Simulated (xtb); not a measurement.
# SnHOF2 (SMILES [OH][Sn]([F])[F]): GFN1-xTB

What is the energy change on altering one bond length of SnHOF2 at GFN1-xTB? 

The results are computed with xtb 6.7.1 later snapshot.

11 further runs of the same task are left out: 11 set aside as unsound or not needed.

## (1) The system as given

SnHOF2 has 5 atoms, charge 0, and is taken as a doublet. As SMILES, `[OH][Sn]([F])[F]`. Geometry: a GFN2-xTB relaxation, a rough one for these elements and not checked as a minimum. This is one conformer, not always the lowest.

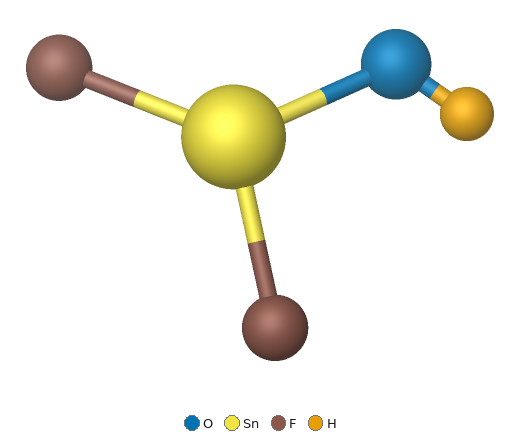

The structure, seen from a chosen angle (oxygen blue, tin yellow, fluorine brown, hydrogen amber).

## (2) Energy and gradient at GFN1-xTB

Contents of .CHRG:

```
0
```

Contents of .UHF:

```
1
```

Contents of struc.tmol:

```
$coord
     -0.743720613608      2.762817388725     -0.462850619705  o
     -0.491461073231     -1.055260862514      0.735311332353  sn
      3.567689539726     -1.602657829034      0.843876098213  f
     -3.072543500552     -3.899223091030     -0.841854091260  f
      0.740035647665      3.794305496591     -0.274482719602  h
$end
```

Launch:

```console
$ xtb struc.tmol --gfn 1 --grad --parallel 1 > xtb.out
```

Output:

```text
* xtb version 6.7.1
[...]
          :  # basis functions                  24          :
[...]
          :  # electrons                        25          :
[...]
          :  Hamiltonian                  GFN1-xTB          :
[...]
          :  net charge                          0          :
          :  unpaired electrons                  1          :
[...]
   *** convergence criteria satisfied after 14 iterations ***
[...]
         ::                     SUMMARY                     ::
         :::::::::::::::::::::::::::::::::::::::::::::::::::::
         :: total energy             -18.013696779751 Eh    ::
         :: gradient norm              0.040707367770 Eh/a0 ::
         :: HOMO-LUMO gap              5.963608345662 eV    ::
         ::.................................................::
         :: SCC energy               -18.032227501691 Eh    ::
         :: -> electrostatic           0.093812611928 Eh    ::
         :: repulsion energy           0.019439412877 Eh    ::
         :: dispersion energy         -0.000908690937 Eh    ::
         :: halogen bond corr.         0.000000000000 Eh    ::
         :: add. restraining           0.000000000000 Eh    ::
         :: total charge               0.000000000382 e     ::
         :::::::::::::::::::::::::::::::::::::::::::::::::::::
[...]
        13        1.0000           -0.4930470             -13.4165 (HOMO)
        14                         -0.2738884              -7.4529 (LUMO)
[...]
     #   Z sym  total        # sym  WBO       # sym  WBO       # sym  WBO
 ---------------------------------------------------------------------------
     1   8      2.011 --     5      0.870     2      0.811     3      0.168
                             4      0.162
     2  50      2.048 --     1      0.811     3      0.622     4      0.609
     3   9      0.994 --     2      0.622     4      0.203     1      0.168
     4   9      0.976 --     2      0.609     3      0.203     1      0.162
     5   1      0.878 --     1      0.870
 ---------------------------------------------------------------------------
[...]
          | TOTAL ENERGY              -18.013696779751 Eh   |
          | GRADIENT NORM               0.040707367770 Eh/α |
          | HOMO-LUMO GAP               5.963608345662 eV   |
           -------------------------------------------------
[...]
```

Standard error:

```text
normal termination of xtb
```

Run time: 0.018 s. Hardware: 1 thread of Arm Neoverse V2, shared host.

## (3) The distorted shape

.CHRG is that of step 2.

.UHF is that of step 2.

Contents of coord:

```
$coord angs
     0.0162210     1.9135360     0.0054660  O
     0.1497110    -0.1069040     0.6395060  Sn
     2.2977210    -0.3965740     0.6969560  F
    -1.6259200    -2.0633800    -0.4454900  F
     0.8013910     2.4593760     0.1051460  H
$end
```

Launch:

```console
$ xtb --grad --gfn 1 -- coord > run.log
```

Output:

```text
* xtb version 6.7.1
[...]
          :  # basis functions                  24          :
[...]
          :  # electrons                        25          :
[...]
          :  Hamiltonian                  GFN1-xTB          :
[...]
          :  net charge                          0          :
          :  unpaired electrons                  1          :
[...]
   *** convergence criteria satisfied after 18 iterations ***
[...]
         ::                     SUMMARY                     ::
         :::::::::::::::::::::::::::::::::::::::::::::::::::::
         :: total energy             -17.972688953718 Eh    ::
         :: gradient norm              0.053830089632 Eh/a0 ::
         :: HOMO-LUMO gap              5.308816793451 eV    ::
         ::.................................................::
         :: SCC energy               -17.991032844601 Eh    ::
         :: -> electrostatic           0.108974607553 Eh    ::
         :: repulsion energy           0.019308376558 Eh    ::
         :: dispersion energy         -0.000964485676 Eh    ::
         :: halogen bond corr.         0.000000000000 Eh    ::
         :: add. restraining           0.000000000000 Eh    ::
         :: total charge               0.000000000000 e     ::
         :::::::::::::::::::::::::::::::::::::::::::::::::::::
[...]
        13        1.0931           -0.5023831             -13.6705 (HOMO)
        14                         -0.3072877              -8.3617 (LUMO)
[...]
     #   Z sym  total        # sym  WBO       # sym  WBO       # sym  WBO
 ---------------------------------------------------------------------------
     1   8      2.018 --     2      0.945     5      0.868     4      0.128
     2  50      1.890 --     1      0.945     3      0.720     4      0.218
     3   9      0.996 --     2      0.720     4      0.198
     4   9      0.545 --     2      0.218     3      0.198     1      0.128
     5   1      0.877 --     1      0.868
 ---------------------------------------------------------------------------
[...]
          | TOTAL ENERGY              -17.972688953718 Eh   |
          | GRADIENT NORM               0.053830089632 Eh/α |
          | HOMO-LUMO GAP               5.308816793451 eV   |
           -------------------------------------------------
[...]
```

Standard error:

```text
normal termination of xtb
```

Wall time 0.018 s (1 thread of Arm Neoverse V2, shared host).

## (4) Summary of results

At GFN1-xTB:

| quantity | value |
| --- | --- |
| first shape: total energy | -18.01370 Eh |
| first shape: dipole moment | 3.23 D |
| first shape: HOMO energy (partly filled) | -13.42 eV |
| first shape: LUMO energy | -7.45 eV |
| first shape: dispersion energy | -2.39 kJ/mol |
| first shape: largest force on an atom | 1.179 eV/Å |
| distorted shape: total energy | -17.97269 Eh |
| distorted shape: dipole moment | 3.40 D |
| distorted shape: HOMO energy (partly filled) | -13.67 eV |
| distorted shape: LUMO energy | -8.36 eV |
| distorted shape: dispersion energy | -2.53 kJ/mol |
| distorted shape: largest force on an atom | 1.542 eV/Å |
| energy change with the Sn2–F4 bond stretched from 2.197 to 2.856 Å | 1.116 eV |

In words: With the Sn2–F4 bond stretched from 2.197 to 2.856 Å the energy rises by 1.12 eV (108 kJ/mol). The first shape isn't relaxed at this level, so the change isn't measured from a minimum. The largest force (first shape) is 1.18 eV/Å: the shape isn't a stationary point for this species at this level.
